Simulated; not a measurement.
**Geometry relaxation, with input and output: CS**

The run: geometry relaxation of CS. Method and program: r2SCAN/def2-SVP, RKS.

Figures and captions count atoms from 1; the log counts them from 0 in places.

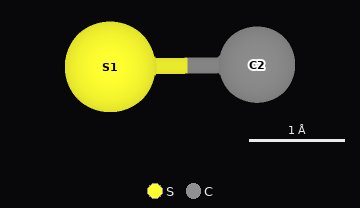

Fig. 1: The starting structure (ball-and-stick view, seen at a tilt; atoms are numbered from 1 in the order of the input). Bond lengths as drawn: C–S 1.55 Å.

**Input file**
```yaml
basis:
  gaussian:
    orbitals: def2-SVP
crystal:
  periodic: [false, false, false]
  atoms:
    - {symbol: S, position_ang: [1.357000, -0.156000, 0.729100]}
    - {symbol: C, position_ang: [-0.000000, -0.000000, -0.000000]}
relax: {}
hamiltonian:
  xc: r2scan
```

Launched with:
```bash
dft run input.yaml --threads 1 --pin off --max-ram 3480MiB --events-out events.jsonl --progress --plain --runs-dir runs
```

**The program's output**
```
The last accepted step is kept in runs//last_step.txt (removed where the run ends without a failure and the disk answers)
Functional definition: r2SCAN
  name "r2SCAN"
  parameter k0 = 0.174
  parameter k1 = 0.065
  parameter a1 = 4.9479
  exchange = r2scan_x(k0 = k0, k1 = k1, a1 = a1)
  correlation = r2scan_c
363 factors; their error is unknown
mean field evaluation 1: about -11859.5437 eV, gradient 4.2e1 eV
mean field evaluation 2: about -11840.0290 eV, gradient 8.1e1 eV
mean field evaluation 4: about -11864.3015 eV, gradient 1.4e0 eV
mean field evaluation 8: about -11864.2790 eV, gradient 7.5e-2 eV
mean field -11864.27902250 eV, -436.0042121798 hartree, gradient 3.4e-6 eV, S^2 0.000000; 0 other end points of the search recorded, 0 dependent functions left out
the calculation of the forces begins
reference -11864.27902678 eV, -436.0042123369 hartree; 11, 11 occupied and 21, 21 virtual orbitals, 363 factors
relax step   1: F+E_penalty+E_count = -11864.27902250 eV  Δ(F+E_penalty+E_count) = +0.000e0 eV  max|allowed force component| = 2.792e-1 eV/Å  Δτ_max = 0.0000 Å  (25 SCF iters, accepted)
these checks for a lower state are left out or cut short: starts, cluster_reference, orbital_swaps, neighbouring_geometries, increment
363 factors; their error is unknown
mean field evaluation 16: about -11864.3075 eV, gradient 2.1e-1 eV
mean field -11864.27975557 eV, -436.0042391195 hartree, gradient 9.6e-6 eV, S^2 0.000000; 0 other end points of the search recorded, 0 dependent functions left out
the calculation of the forces begins
reference -11864.27975984 eV, -436.0042392765 hartree; 11, 11 occupied and 21, 21 virtual orbitals, 363 factors
relax step   2: F+E_penalty+E_count = -11864.27975557 eV  Δ(F+E_penalty+E_count) = -7.331e-4 eV  max|allowed force component| = 1.289e-1 eV/Å  Δτ_max = 0.0016 Å  (29 SCF iters, accepted)
these checks for a lower state are left out or cut short: starts, cluster_reference, orbital_swaps, neighbouring_geometries, increment
363 factors; their error is unknown
mean field -11864.27995121 eV, -436.0042463093 hartree, gradient 9.7e-6 eV, S^2 0.000000; 0 other end points of the search recorded, 0 dependent functions left out
the calculation of the forces begins
reference -11864.27995549 eV, -436.0042464664 hartree; 11, 11 occupied and 21, 21 virtual orbitals, 363 factors
relax step   3: F+E_penalty+E_count = -11864.27995121 eV  Δ(F+E_penalty+E_count) = -1.956e-4 eV  max|allowed force component| = 1.507e-3 eV/Å  Δτ_max = 0.0013 Å  (29 SCF iters, accepted)
363 factors; their error is unknown
mean field evaluation 32: about -11864.3078 eV, gradient 7.8e-2 eV
```

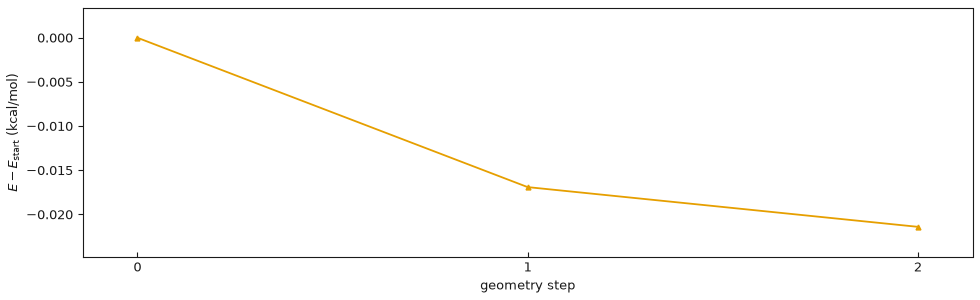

Fig. 2: Progress of the relaxation, step by step (the first geometry is step 0 here and step 1 in the log). After 2 geometry steps the energy has fallen by 0.02 kcal/mol. Largest force component: 0.28 eV/Å at the start, 0.0015 eV/Å at the end. No atom moves by more than 0.005 Å after the best rigid fit. Among the contacts that change: S1–C2 1.548 → 1.543 Å. (Atoms are counted from 1 in the order of the input.)

```
mean field -11864.27995121 eV, -436.0042463093 hartree, gradient 9.6e-6 eV, S^2 0.000000; 1 other end points of the search recorded, 0 dependent functions left out
the calculation of the forces begins
reference -11864.27995549 eV, -436.0042464664 hartree; 11, 11 occupied and 21, 21 virtual orbitals, 363 factors
Total energy: -11864.27995549 eV, -436.0042464664 hartree
Atom 0 at     1.354446    -0.155706     0.727728 Å, force     0.001507    -0.000173     0.000810 eV/Å
Atom 1 at     0.002554    -0.000294     0.001372 Å, force    -0.001507     0.000173    -0.000810 eV/Å
Dipole moment:     0.327181    -0.037613     0.175790 e Å
```

**Trajectory as extended XYZ (Å, eV, eV/Å), 3 frames, from step=1 to step=3**
```
2
Properties=species:S:1:pos:R:3:forces:R:3 step=1 energy=-11864.27902
S     1.3570   -0.1560    0.7291   -0.2792   0.0321  -0.1500
C     0.0000    0.0000    0.0000    0.2792  -0.0321   0.1500
2
Properties=species:S:1:pos:R:3:forces:R:3 step=2 energy=-11864.27976
S     1.3556   -0.1558    0.7284   -0.1289   0.0148  -0.0693
C     0.0014   -0.0002    0.0007    0.1289  -0.0148   0.0693
2
Properties=species:S:1:pos:R:3:forces:R:3 step=3 energy=-11864.27995
S     1.3544   -0.1557    0.7277    0.0015  -0.0002   0.0008
C     0.0026   -0.0003    0.0014   -0.0015   0.0002  -0.0008
```

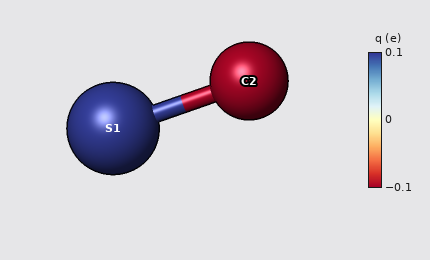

Fig. 3: Mulliken charges, as the colour of each atom (ball-and-stick view, seen at an oblique angle; atoms are numbered from 1 in the order of the input). By element: S +0.10 and C −0.10 e.

**Results in brief**

| quantity | value |
| --- | --- |
| outcome | converged |
| total energy | −436.004246 hartree |
| basis functions | 32 |
| largest force | 0.002 eV/Å |
| SCF solution under orbital rotations | stable |
| dipole moment | 1.79 D |
| hardware | 1 thread of Intel Xeon @ 2.50GHz (Skylake/Cascade Lake), 32 GiB of memory available, shared host |
| wall time | 2.8 s |
| peak memory | 0.11 GiB |
